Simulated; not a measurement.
**Stretching the linear Pr chain, moments started antiparallel**

Does stretching change the magnetism or the channel count of the linear Pr chain, moments started antiparallel?

Calculated with an electronic-structure code; DFT PBE, plane waves, PAW; relaxation of a chain's period, in the first sound run; inputs show where later runs differ.

In doubt: warnings of the run leave room for a lower electronic state, so energies may not be the lowest and differences between runs may mislead; a part-filled 4f shell, where there is one, can sit in one of many states, so energies may not be the lowest and differences between runs may mislead; derivatives with an open 4f shell can jump between states, which bears on forces and vibrations.

### 1. The starting structure

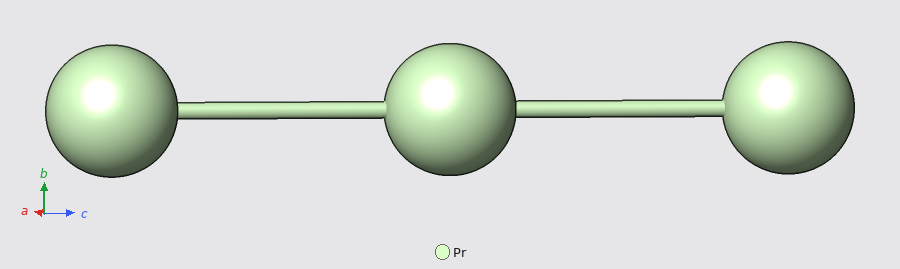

The starting structure, seen from the side, with the c axis across the page (praseodymium light green). Some periodic images of atoms are drawn too.

The cell holds 2 atoms: 2 Pr. Cell: a = 7.500 Å, b = 7.500 Å, c = 7.714 Å, α = 90.0°, β = 90.0°, γ = 90.0°. Vacuum lies along a and b. The structure's axis is c.

As a file:

```cif
data_structure
_symmetry_space_group_name_H-M 'P 1'
_symmetry_Int_Tables_number 1
_cell_length_a 7.5000
_cell_length_b 7.5000
_cell_length_c 7.7140
_cell_angle_alpha 90.000
_cell_angle_beta 90.000
_cell_angle_gamma 90.000
_cell_volume 433.91
loop_
_atom_site_label
_atom_site_type_symbol
_atom_site_fract_x
_atom_site_fract_y
_atom_site_fract_z
_atom_site_occupancy
Pr1 Pr 0.50000 0.50000 0.00000 1
Pr2 Pr 0.50000 0.50000 0.50000 1
```

### 2. Relaxation of atoms and period

Band widths follow the bond lengths, so the chain is relaxed first. The atoms and the third cell vector are free; the box across stays fixed as vacuum. Moments are seeded so that a magnetic state can form if it lies lower. A Fermi-Dirac smearing is set since the result may be a metal. The pressure printed is a third of the stress's trace over the whole box, vacuum included; only the stress along the axis is relaxed.

File input.yaml:

```yaml
crystal:
  lattice:
    - [7.5, 0.0, 0.0]
    - [0.0, 7.5, 0.0]
    - [0.0, 0.0, 7.714]
  atoms:
    - { symbol: Pr, position: [0.5, 0.5, 0.0], spin: 3.0 }
    - { symbol: Pr, position: [0.5, 0.5, 0.5], spin: -3.0 }
magnetization:
  spin_polarized: true
kpoints:
  mp_grid: { grid: [1, 1, 11] }
scf:
  occupations: { method: fermi_dirac, width: 0.05 }
hamiltonian:
  xc: pbe
relax:
  cell: { fix: [a, b, alpha, beta, gamma] }
  max_steps: 60
```

Command:

```
$ dft run input.yaml --threads 4 --pin off --max-ram 8192MiB --backend cpu --events-out ev --progress --plain --runs-dir out
```

Numbers of over 12 decimals in the logs are rounded to 6 here.

The log of the run:

```text
band count auto-derived: 30 (N_el = 26.0; filled up to band 13; 20 by the electrons, moments and atoms)
Engine: dft, aarch64-unknown-linux-gnu
Pseudopotentials: kind: paw
Pseudopotential: Pr, paw, valence charge 13, recommended cutoff 420 eV (normal), Pr.paw
Functional definition: PBE
  parameter kappa = 0.804
  parameter beta = 0.066725
  exchange = pbe_x(kappa = kappa, mu = beta*pi^2/3)
  correlation = pbe_c(beta = beta)
Crystal: 2 atoms, lattice volume = 433.913 Å³
Basis set: ecut = 420 eV, 8465 PW (Γ), exchange–correlation on 108×108×108 points (8 copies of the dense FFT grid, shifted against one another)
Bands: 30, of which v1, the nominal top of the filled ones, is band 13 counted from 1 (12 counted from 0)
Symmetry: 16 space group operations
Space group: P4/mmm (ITA 123), of the structure as read, at distance tolerance 7.6e-5 Å
Magnetic group: BNS 123.348 (UNI 1008), of the structure as read, at distance tolerance 7.6e-5 Å
k-points: 6 of 11
Non-local potential: Pr, projectors of the file, l = 0: 3, l = 1: 2, l = 2: 2, l = 3: 3
PAW form: soft (Blöchl's): semilocal exchange-correlation on the pseudo side does not see the compensation charge
PAW one-centre angular grid: Pr, 590 points (default); XC on 64 Gauss nodes
Initial density: superposition of atomic densities (neutral atoms: chi_scale 0, normalization atom)
Starting moments: Σ|m| = 6 μB on 2 of 2 sites
Starting magnetic order: antiferromagnet; a translation exchanges its spin sublattices: spin-degenerate at every k-point
Initial wavefunctions: pseudopotential atomic-orbital guess
Functional: x = pbe(κ = 0.804, μ = 0.219515), c = pbe(β = 0.066725)
SCF iter   1: F=—  HF=-13861.377015 eV  |F-HF|=—  |Δ(HF+E_count)|=         —  Δρ=2.04e-2 (↑2.04e-2 ↓2.04e-2)  dr2=3.21e0  dr2_m=1.36e0  M=0.000 μB ∫|m|=5.829 μB  β_m=0.30  ethr=3.10e-3  ⟨swp⟩=4.5  Hψ=662  notcnv=0  defer=1
Mixer restart at iter 1: flushing history
preconditioner: auto → LDOS  [metal: Δε(μ)=0.011 eV  Ē_g=1.268 eV  σ=0.050 eV  W_gap=0.05  n_scr=32 (ndim 8)  ℏωp=5.6 eV  f_vac=0.432  D(μ)=62.27/eV (n_scr^D=964)]
spin=Collinear: LDOS preconditioning applied to the charge; magnetization (m = ρ↑ − ρ↓) channel mixes plain (no charge-response kernel on spin).
SCF iter   2: F=—  HF=-13861.819927 eV  |F-HF|=—  |Δ(HF+E_count)|=         —  Δρ=1.46e-2 (↑1.46e-2 ↓1.46e-2)  dr2=1.15e0  dr2_m=6.92e-1  M=0.000 μB ∫|m|=5.696 μB  β_m=0.30  ethr=3.10e-3  ⟨swp⟩=3.0  Hψ=372  notcnv=0  defer=12
Mixer restart at iter 2: flushing history
SCF iter   3: F=—  HF=-13862.351116 eV  |F-HF|=—  |Δ(HF+E_count)|=   5.31e-1  Δρ=1.12e-2 (↑1.12e-2 ↓1.12e-2)  dr2=5.04e-1  dr2_m=3.94e-1  M=0.000 μB ∫|m|=5.647 μB  β_m=0.61  ethr=3.10e-3  ⟨swp⟩=3.8  Hψ=350  notcnv=0  defer=12
SCF iter   4: F=—  HF=-13863.639437 eV  |F-HF|=—  |Δ(HF+E_count)|=    1.29e0  Δρ=3.99e-3 (↑3.99e-3 ↓3.99e-3)  dr2=2.65e-2  dr2_m=5.46e-2  M=0.000 μB ∫|m|=5.684 μB  β_m=0.62  ethr=1.94e-3  ⟨swp⟩=4.7  Hψ=601  notcnv=0  defer=11
SCF iter   5: F=—  HF=-13863.841241 eV  |F-HF|=—  |Δ(HF+E_count)|=   2.02e-1  Δρ=2.65e-3 (↑2.65e-3 ↓2.65e-3)  dr2=3.05e-2  dr2_m=2.39e-2  M=0.000 μB ∫|m|=5.738 μB  β_m=0.81  ethr=1.02e-4  ⟨swp⟩=4.7  Hψ=515  notcnv=0  defer=13
SCF iter   6: F=—  HF=-13863.990049 eV  |F-HF|=—  |Δ(HF+E_count)|=   1.49e-1  Δρ=1.27e-3 (↑1.27e-3 ↓1.27e-3)  dr2=4.71e-3  dr2_m=4.55e-3  M=0.000 μB ∫|m|=5.929 μB  β_m=0.91  ethr=1.02e-4  ⟨swp⟩=5.8  Hψ=683  notcnv=0  defer=4
SCF iter   7: F=—  HF=-13863.993238 eV  |F-HF|=—  |Δ(HF+E_count)|=   3.19e-3  Δρ=9.75e-4 (↑9.75e-4 ↓9.75e-4)  dr2=4.07e-3  dr2_m=2.53e-3  M=0.000 μB ∫|m|=6.015 μB  β_m=0.95  ethr=1.81e-5  ⟨swp⟩=5.7  Hψ=587  notcnv=0  defer=6
SCF iter   8: F=—  HF=-13864.003128 eV  |F-HF|=—  |Δ(HF+E_count)|=   9.89e-3  Δρ=1.14e-4 (↑1.14e-4 ↓1.14e-4)  dr2=4.71e-4  dr2_m=9.73e-6  M=0.000 μB ∫|m|=5.990 μB  β_m=0.97  ethr=1.57e-5  ⟨swp⟩=4.2  Hψ=459  notcnv=0  defer=10
SCF iter   9: F=—  HF=-13864.003275 eV  |F-HF|=—  |Δ(HF+E_count)|=   1.47e-4  Δρ=7.74e-5 (↑7.74e-5 ↓7.74e-5)  dr2=1.48e-4  dr2_m=4.58e-6  M=0.000 μB ∫|m|=5.998 μB  β_m=0.99  ethr=1.81e-6  ⟨swp⟩=2.2  Hψ=348  notcnv=0  defer=10
SCF iter  10: F=—  HF=-13864.003336 eV  |F-HF|=—  |Δ(HF+E_count)|=   6.11e-5  Δρ=2.71e-5 (↑2.71e-5 ↓2.71e-5)  dr2=9.45e-6  dr2_m=1.14e-6  M=0.000 μB ∫|m|=6.012 μB  β_m=0.97  ethr=5.69e-7  ⟨swp⟩=2.3  Hψ=242  notcnv=0  defer=10
SCF iter  11: F=—  HF=-13864.029852 eV  |F-HF|=—  |Δ(HF+E_count)|=   2.65e-2  Δρ=4.18e-5 (↑4.18e-5 ↓4.18e-5)  dr2=4.26e-5  dr2_m=9.70e-7  M=0.000 μB ∫|m|=6.014 μB  β_m=0.97  ethr=3.64e-8  ⟨swp⟩=3.5  Hψ=385  notcnv=0  defer=10
SCF iter  12: F=—  HF=-13864.029865 eV  |F-HF|=—  |Δ(HF+E_count)|=   1.32e-5  Δρ=3.76e-5 (↑3.76e-5 ↓3.76e-5)  dr2=3.26e-5  dr2_m=1.01e-6  M=0.000 μB ∫|m|=6.014 μB  β_m=0.98  ethr=3.64e-8  ⟨swp⟩=2.0  Hψ=187  notcnv=0  defer=10
SCF iter  13: F=—  HF=-13864.029921 eV  |F-HF|=—  |Δ(HF+E_count)|=   5.66e-5  Δρ=1.35e-5 (↑1.35e-5 ↓1.35e-5)  dr2=5.41e-6  dr2_m=1.08e-7  M=0.000 μB ∫|m|=6.017 μB  β_m=0.95  ethr=3.64e-8  ⟨swp⟩=2.0  Hψ=278  notcnv=0  defer=10
SCF iter  14: F=—  HF=-13864.029922 eV  |F-HF|=—  |Δ(HF+E_count)|=   3.52e-8  Δρ=7.77e-6 (↑7.77e-6 ↓7.77e-6)  dr2=1.40e-6  dr2_m=7.95e-8  M=0.000 μB ∫|m|=6.019 μB  β_m=0.97  ethr=2.08e-8  ⟨swp⟩=3.0  Hψ=307  notcnv=0  defer=10
SCF iter  15: F=—  HF=-13864.029924 eV  |F-HF|=—  |Δ(HF+E_count)|=   2.63e-6  Δρ=3.68e-6 (↑3.68e-6 ↓3.68e-6)  dr2=1.91e-7  dr2_m=1.16e-8  M=0.000 μB ∫|m|=6.019 μB  β_m=0.99  ethr=5.39e-9  ⟨swp⟩=2.0  Hψ=276  notcnv=0  defer=10
SCF iter  16: F=—  HF=-13864.029925 eV  |F-HF|=—  |Δ(HF+E_count)|=   4.54e-7  Δρ=1.67e-6 (↑1.67e-6 ↓1.67e-6)  dr2=2.62e-8  dr2_m=5.81e-9  M=0.000 μB ∫|m|=6.020 μB  β_m=0.99  ethr=7.34e-10  ⟨swp⟩=2.0  Hψ=263  notcnv=0  defer=10
SCF iter  17: F=—  HF=-13864.029925 eV  |F-HF|=—  |Δ(HF+E_count)|=   3.03e-8  Δρ=9.09e-7 (↑9.09e-7 ↓9.09e-7)  dr2=1.89e-8  dr2_m=9.81e-10  M=0.000 μB ∫|m|=6.020 μB  β_m=0.88  ethr=1.01e-10  ⟨swp⟩=2.5  Hψ=281  notcnv=0  defer=10
SCF iter  18: F=-13864.029925 eV  HF=-13864.029925 eV  |F-HF|=6.31e-8  |Δ(HF+E_count)|=   2.76e-8  Δρ=3.04e-6 (↑3.04e-6 ↓3.04e-6)  dr2=7.33e-8  dr2_m=1.95e-8  M=0.000 μB ∫|m|=6.020 μB  ethr=7.29e-11  ⟨swp⟩=2.3  Hψ=522  notcnv=0
SCF 1 converged in 18 iterations: F = -13864.029925 eV  dr2 = 7.33e-8
  greatest PAW one-centre occupation: 1.014 electrons in one spin orbital (limit 2), on the Pr atom at site 1 (counted from 0), in its partial waves of l = 0
[...]
relax step   6: F+E_penalty+E_count = -13864.50951500 eV  Δ(F+E_penalty+E_count) = -1.346e-1 eV  max|allowed force component| = 0.000e0 eV/Å  Δτ_max = 0.0000 Å  P = -0.711 GPa  Ω = 346.521 Å³  energy of the carried Pulay correction = +6.592e-3 eV  fix = [a, b, alpha, beta, gamma]  reactions: a -0.635, b -0.635 GPa  (9 SCF iters, dr2 threshold 2.00e-7 eV, accepted)
[...]
relax step   7: F+E_penalty+E_count = -13864.59889091 eV  Δ(F+E_penalty+E_count) = -8.938e-2 eV  max|allowed force component| = 0.000e0 eV/Å  Δτ_max = 0.0000 Å  P = -0.585 GPa  Ω = 324.825 Å³  energy of the carried Pulay correction = +8.422e-3 eV  fix = [a, b, alpha, beta, gamma]  reactions: a -0.680, b -0.680 GPa  (10 SCF iters, dr2 threshold 2.00e-7 eV, accepted)
[...]
relax step   8: F+E_penalty+E_count = -13864.61420924 eV  Δ(F+E_penalty+E_count) = -1.532e-2 eV  max|allowed force component| = 0.000e0 eV/Å  Δτ_max = 0.0000 Å  P = -0.468 GPa  Ω = 314.113 Å³  energy of the carried Pulay correction = +9.358e-3 eV  fix = [a, b, alpha, beta, gamma]  reactions: a -0.698, b -0.698 GPa  (10 SCF iters, dr2 threshold 2.00e-7 eV, accepted)
Basis set: ecut = 420 eV, 6195 PW (Γ), exchange–correlation on 108×108×80 points (8 copies of the dense FFT grid, shifted against one another)
Initial wavefunctions: pseudopotential atomic-orbital guess (no wavefunctions were taken with the density)
iter 1 solved again at ethr=5.41e-7 eV; its pass at ethr=3.10e-3 eV (dr2=1.41e-4 eV) is discarded
SCF iter   1: F=—  HF=-13864.612256 eV  |F-HF|=—  |Δ(HF+E_count)|=         —  Δρ=6.74e-5 (↑6.74e-5 ↓6.74e-5)  dr2=1.01e-5  dr2_m=4.14e-6  M=0.000 μB ∫|m|=4.505 μB  β_m=0.65  ethr=5.41e-7  ⟨swp⟩=3.3  Hψ=1201  notcnv=0
preconditioner: auto → LDOS  [metal: Δε(μ)=0.085 eV  Ē_g=1.690 eV  σ=0.050 eV  W_gap=0.40  n_scr=30 (ndim 8)  ℏωp=6.6 eV  f_vac=0.468  D(μ)=17.10/eV (n_scr^D=160)]
spin=Collinear: LDOS preconditioning applied to the charge; magnetization (m = ρ↑ − ρ↓) channel mixes plain (no charge-response kernel on spin).
SCF iter   2: F=—  HF=-13864.612060 eV  |F-HF|=—  |Δ(HF+E_count)|=   1.96e-4  Δρ=3.06e-5 (↑3.06e-5 ↓3.06e-5)  dr2=8.04e-6  dr2_m=5.38e-7  M=0.000 μB ∫|m|=4.505 μB  β_m=0.60  ethr=3.89e-8  ⟨swp⟩=2.0  Hψ=263  notcnv=0
SCF iter   3: F=—  HF=-13864.612061 eV  |F-HF|=—  |Δ(HF+E_count)|=   1.41e-6  Δρ=1.02e-5 (↑1.02e-5 ↓1.02e-5)  dr2=2.66e-7  dr2_m=2.27e-7  M=0.000 μB ∫|m|=4.506 μB  β_m=0.63  ethr=3.09e-8  ⟨swp⟩=2.0  Hψ=264  notcnv=0
SCF iter   4: F=—  HF=-13864.612062 eV  |F-HF|=—  |Δ(HF+E_count)|=   5.71e-7  Δρ=3.37e-6 (↑3.37e-6 ↓3.37e-6)  dr2=2.84e-8  dr2_m=1.83e-8  M=0.000 μB ∫|m|=4.506 μB  β_m=0.77  ethr=1.02e-9  ⟨swp⟩=2.0  Hψ=267  notcnv=0
SCF iter   5: F=—  HF=-13864.612062 eV  |F-HF|=—  |Δ(HF+E_count)|=   3.92e-7  Δρ=1.96e-6 (↑1.96e-6 ↓1.96e-6)  dr2=6.33e-8  dr2_m=3.55e-9  M=0.000 μB ∫|m|=4.506 μB  β_m=0.56  ethr=1.09e-10  ⟨swp⟩=3.3  Hψ=345  notcnv=0
SCF iter   6: F=—  HF=-13864.612062 eV  |F-HF|=—  |Δ(HF+E_count)|=   6.90e-8  Δρ=1.04e-6 (↑1.04e-6 ↓1.04e-6)  dr2=8.54e-9  dr2_m=1.74e-9  M=0.000 μB ∫|m|=4.506 μB  β_m=0.52  ethr=1.09e-10  ⟨swp⟩=2.2  Hψ=262  notcnv=0
SCF iter   7: F=—  HF=-13864.612063 eV  |F-HF|=—  |Δ(HF+E_count)|=   3.45e-8  Δρ=3.59e-7 (↑3.59e-7 ↓3.59e-7)  dr2=3.61e-10  dr2_m=1.36e-10  M=0.000 μB ∫|m|=4.505 μB  β_m=0.76  ethr=3.28e-11  ⟨swp⟩=2.0  Hψ=272  notcnv=0
SCF iter   8: F=—  HF=-13864.612062 eV  |F-HF|=—  |Δ(HF+E_count)|=   9.17e-8  Δρ=2.94e-7 (↑2.94e-7 ↓2.94e-7)  dr2=5.22e-10  dr2_m=1.11e-10  M=0.000 μB ∫|m|=4.505 μB  β_m=0.76  ethr=1.39e-12  ⟨swp⟩=2.0  Hψ=271  notcnv=0
SCF iter   9: F=—  HF=-13864.612062 eV  |F-HF|=—  |Δ(HF+E_count)|=   1.56e-9  Δρ=8.43e-8 (↑8.43e-8 ↓8.43e-8)  dr2=3.03e-11  dr2_m=1.00e-11  M=0.000 μB ∫|m|=4.505 μB  β_m=0.85  ethr=1.39e-12  ⟨swp⟩=2.0  Hψ=268  notcnv=0
SCF iter  10: F=—  HF=-13864.612062 eV  |F-HF|=—  |Δ(HF+E_count)|=  5.64e-11  Δρ=4.72e-8 (↑4.72e-8 ↓4.72e-8)  dr2=1.35e-11  dr2_m=3.60e-12  M=0.000 μB ∫|m|=4.505 μB  β_m=0.92  ethr=1.00e-12  ⟨swp⟩=2.0  Hψ=267  notcnv=0
SCF iter  11: F=—  HF=-13864.612062 eV  |F-HF|=—  |Δ(HF+E_count)|=  3.73e-10  Δρ=2.80e-8 (↑2.80e-8 ↓2.80e-8)  dr2=2.29e-12  dr2_m=7.49e-13  M=0.000 μB ∫|m|=4.505 μB  β_m=0.91  ethr=1.00e-12  ⟨swp⟩=1.0  Hψ=180  notcnv=0
SCF iter  12: F=-13864.612062 eV  HF=-13864.612062 eV  |F-HF|=5.46e-12  |Δ(HF+E_count)|=  3.64e-12  Δρ=3.54e-8 (↑3.54e-8 ↓3.54e-8)  dr2=4.22e-12  dr2_m=1.91e-12  M=0.000 μB ∫|m|=4.505 μB  ethr=1.00e-12  ⟨swp⟩=4.0  Hψ=603  notcnv=0
SCF 9 converged in 12 iterations: F = -13864.612062 eV  dr2 = 4.22e-12
  greatest PAW one-centre occupation: 0.994 electrons in one spin orbital (limit 2), on the Pr atom at site 1 (counted from 0), in its partial waves of l = 0
relax step   9: F+E_penalty+E_count = -13864.61206244 eV  Δ(F+E_penalty+E_count) = +2.147e-3 eV  max|allowed force component| = 0.000e0 eV/Å  Δτ_max = 0.0000 Å  P = -0.478 GPa  Ω = 314.113 Å³  fix = [a, b, alpha, beta, gamma]  reactions: a -0.707, b -0.707 GPa  stress off target by 1.98e-2 GPa on what of the cell is left free  SCF on the basis re-selected at this cell (its energy is not comparable with the rows above)  (12 SCF iters)
basis re-selected at this cell: Δ(F+E_penalty+E_count) = +2.147e-3 eV, ΔP = -0.010 GPa vs the last step (what re-selecting the basis moved, of the pressure what is left beyond the Pulay correction that the steps carried, after the strain that the cell walked since its last selection, with what the two solves' SCF thresholds leave and, on support functions, any second-order correction that the steps lacked; it is no measure of the basis error at this ecutwfc). The dense FFT grid was sized anew with the basis: this SCF ran on 54×54×40 points, the steps before it on 54×54×54, so part of this shift can come from that change (see relax.cell in the input reference). [rest of the remark cut]
SCF converged after 12 iterations
Magnetization: 0.0000 μB (13.0000 up, 13.0000 down)
Absolute magnetization: 4.4989 μB (∫|ρ↑−ρ↓|, with the PAW one-centre terms)
Spin contamination: 2.1655 ħ² per cell (⟨S²⟩ above its minimum at these occupations)
Per-site moments (μB) at R_I (Å): [(2.168479, 1.151749), (-2.168479, 1.151749)]
Free energy (F): -13864.612062 eV
Harris-Foulkes:  -13864.612062 eV  (|F-HF|=5.46e-12)
Internal energy: -13864.474373 eV  (E = F + TS)
E sigma→0 (E₀):  -13864.543218 eV
Entropy (-TS):   -0.137690 eV (-68.845 meV/atom)
Fermi energy:    0.242671 eV
--- Per-component energies (eV) ---
  E_band       = -354.330796
  E_kinetic    = 676.728833
  E_local      = -3693.597948  (includes V_loc(G=0)·N_el)
  E_nonlocal   = 149.763529
  E_hartree    = 1503.238838
  E_xc         = -436.747503
  E_vxc        = -477.413289  (∫ρ·V_xc dr)
  E_paw        = -11299.729556  (= ΣΔE_a)
  E_vpaw       = -16.289519  (= ΣTr[D̂ρ^β])
  E_aug_tail   = -0.000000  (compensation charges beyond the density's cutoff)
  E_ewald      = -764.130565
  E_smearing   = -0.137690  (= −TS)
  E_closure    = -0.000000  (closes the sum)
  Σ components = -13864.612062   (vs F -13864.612062, Δ=0.00e0)
--- Forces (eV/Å), atoms counted from 1 ---
  atom   1  Pr     0.00000000    -0.00000000    -0.00000000
  atom   2  Pr    -0.00000000    -0.00000000    -0.00000000
  max |Σ_I F_I| component: 5.68e-29 eV/Å
--- Stress (GPa, compression-positive) ---
       -0.706565      -0.000000       0.000000
       -0.000000      -0.706565       0.000000
        0.000000       0.000000      -0.019844
  P = ⅓ Tr σ = -0.4777 GPa (-4.777 kbar)
--- Relaxed structure (8 steps of the walk, 8 accepted, 1 SCFs on fresh bases) ---
  F+E_penalty+E_count = -13864.61206244 eV   max|allowed force component| = 0.000e0 eV/Å   (the final SCF, on the basis selected at the relaxed cell)
  cell:  # Å, volume = 314.1134 Å³
    - [7.5, 0.0, 0.0]
    - [0.0, 7.5, 0.0]
    - [0.0, 0.0, 5.584238]
  atoms:
    - { symbol: Pr, position: [0.5, 0.5, 0.0] }
    - { symbol: Pr, position: [0.5, 0.5, 0.5] }
```

Run time: 21 s. Hardware: 4 threads of Arm Neoverse V2, shared host; peak memory 0.78 GiB; 76 s of CPU time.

Step by step:

```tsv
step	energy less that of the first step (eV)	largest force component (eV/Å)	pressure (GPa)	volume (Å³)
1	0.0000	0.0000	-0.63	433.91
2	-0.0098	0.0000	-0.64	430.67
3	-0.1023	0.0000	-0.66	409.51
4	-0.2160	0.0000	-0.73	388.83
5	-0.3449	0.0000	-0.74	367.67
6	-0.4796	0.0000	-0.71	346.52
7	-0.5690	0.0000	-0.58	324.82
8	-0.5843	0.0000	-0.47	314.11
9*	-0.5821	0.0000	-0.48	314.11
```

Relaxation steps marked * repeat the geometry before them on a plane-wave basis chosen anew for their cell, so energy and pressure can jump there.

Forces are held to the 16 operations that the run works with; a distortion that breaks them can't arise in this run.

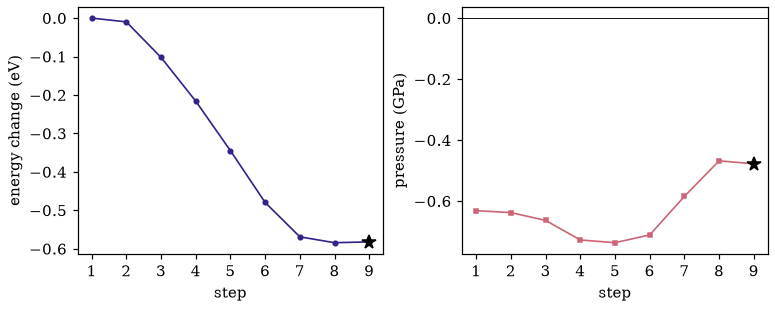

Energy and pressure along the relaxation. Stars mark steps on a basis chosen anew.

```tsv
cell as run	before	after	change
c (Å)	7.714	5.584	-27.6 %
```

The relaxed structure:

```xyz
2
Lattice="7.5000 0.0000 0.0000 0.0000 7.5000 0.0000 0.0000 0.0000 5.5842" Properties=species:S:1:pos:R:3
Pr    3.7500    3.7500    0.0000
Pr    3.7500    3.7500    2.7921
```

Numbers from this step:

- energy at zero smearing: -13864.5432 eV
- absolute moment: 4.499 μB
- cell length along the wire: 5.584 Å

Site moment by atom:

```tsv
atom	site moment (μB)
Pr1	2.17
Pr2	-2.17
```

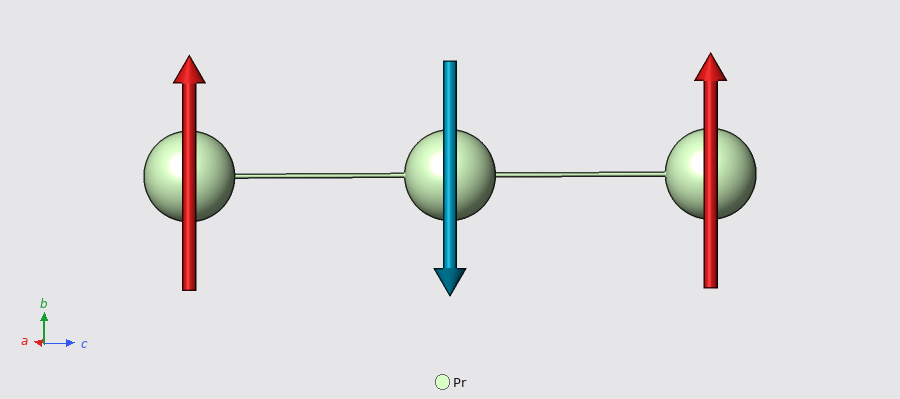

Site moment as arrows, the longest 2.17 μB. Up and down stand for the sign. Arrows give size and sign along the axis of quantisation, drawn up and down the page. The two directions have two colours. Some periodic images of atoms are drawn too.

The cell's length comes to 5.584 Å with an absolute moment of 4.50 μB a cell. That is -28 % against the start, more than a small adjustment.

[end of part 1 of 3]

[Logs are printed without paths, hosts, clocks, repeated set-up lines and the standing remarks that a program may print on its own settings, such as how far it seeks lower states.]

[Hosts, paths, dates, database ids (printed as entryN), source tags and the programs' standing remarks are cut or masked in the printed files.]
